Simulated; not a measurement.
# BH₅Si···CH₄: what the fields show

Input

```
crystal:
  periodic: [false, false, false]
  atoms:
    - {symbol: B, position_ang: [0.873628, -0.339457, -0.602194]}
    - {symbol: C, position_ang: [-0.849734, -1.134982, 1.289117]}
    - {symbol: H, position_ang: [1.755651, -0.553843, 0.175598]}
    - {symbol: H, position_ang: [0.483289, -1.249529, -1.271733]}
    - {symbol: H, position_ang: [-0.550907, -0.296187, 0.631676]}
    - {symbol: Si, position_ang: [0.362083, 1.553126, -1.062643]}
    - {symbol: H, position_ang: [-1.878839, -1.383786, 1.035313]}
    - {symbol: H, position_ang: [-0.207606, -2.000131, 1.149016]}
    - {symbol: H, position_ang: [-0.776803, -0.773072, 2.313421]}
    - {symbol: H, position_ang: [1.320118, 1.996838, -2.120104]}
    - {symbol: H, position_ang: [0.483124, 2.499754, 0.081107]}
    - {symbol: H, position_ang: [-1.013904, 1.681269, -1.618676]}
basis:
  gaussian: {orbitals: def2-TZVPP}
hamiltonian: {xc: pbe0, dispersion: d4}
output: {orbitals: {seedname: orbitals}}
```

Launched as:

```sh
dft run in.yaml --threads 4 --pin off --events-out ev --progress --plain --max-ram 9574MiB
```

The product side of a reaction path; geometry: PBE0-D4/def2-TZVP.

Theory: RKS PBE0-D4/def2-TZVPP.

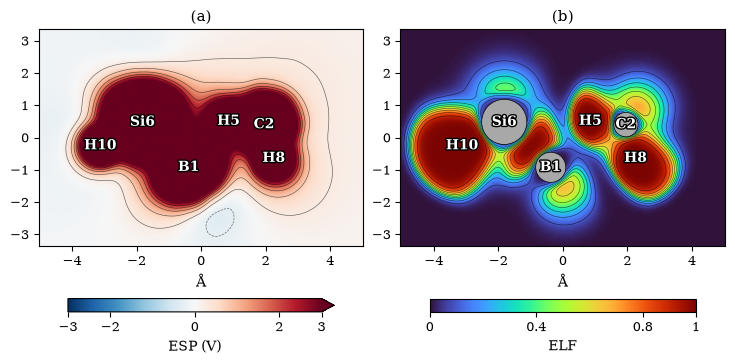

Figure 1. (a) electrostatic potential; (b) electron localisation function on the plane of atoms H5, C2 and H8. Grey discs cover the atomic cores in the ELF map.

**Describe what can be read from this map.**

The section cuts through B, C, H and Si sites.
B1···H5 (1.89 Å): the ELF climbs to about 1 towards the hydrogen, whose own shell it is.
Si–B (2.01 Å): the ELF peaks at about 1 between the atoms (a covalent bond).
C–H (1.09 Å): the ELF climbs to about 1 towards the hydrogen: an ordinary covalent bond to hydrogen.
Si–H (1.49 Å): the ELF climbs to about 1 towards the hydrogen.
Outside the dense part of the complex the potential is most negative (−0.4 V) near H3, which lies off the plane.

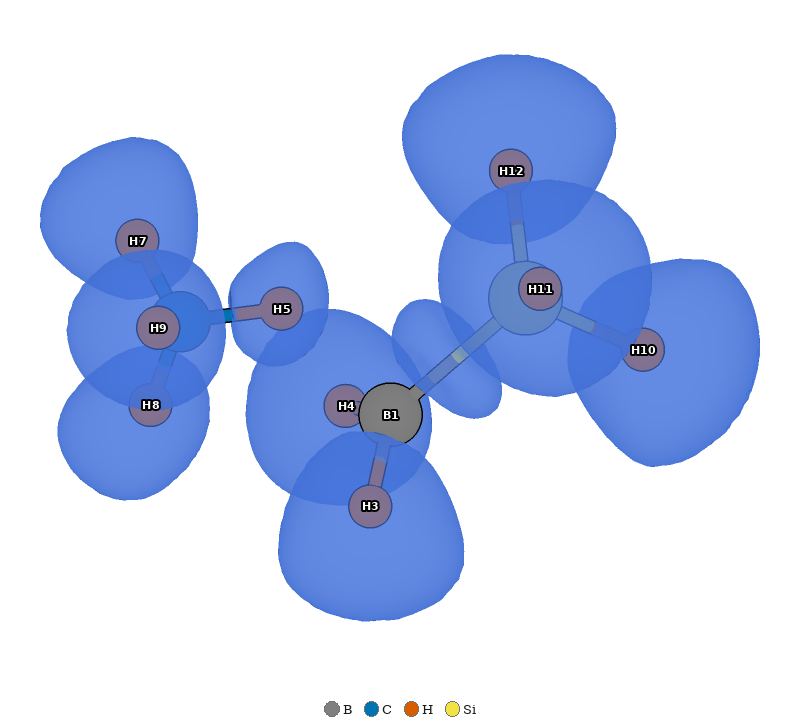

Figure 2. Isosurface of the electron localisation function at 0.85 (blue), seen at a tilt. Core shells and regions of very low density are left out.

**Describe the localisation domains.**

The ELF exceeds this value in one region between bonded B–Si atoms (shared pairs) and nine regions around hydrogen nuclei.

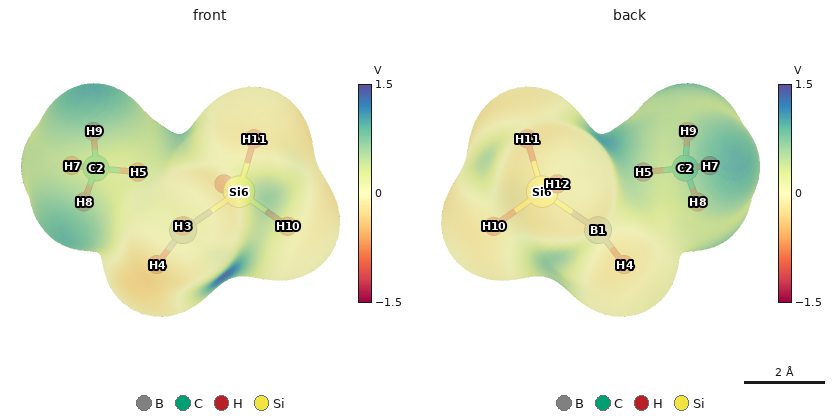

Figure 3. The electrostatic potential painted on the density surface at 0.002 e/bohr³, seen from the front and from behind; red is negative and blue positive.

**Which sites attract a positive test charge, and which a negative one?**

A positive charge is drawn to the negative regions and a negative charge to the positive ones. The most negative region (about −0.3 V, or −7 kcal/mol for a unit charge) lies over H4, the most positive (about +1.1 V, or +25 kcal/mol for a unit charge) over B1.

Time and hardware: the PBE0-D4/def2-TZVPP run behind this (12 atoms in its input) needed 1.6 s on 4 threads of Arm Neoverse V2. The host was shared, and the program was a development build.
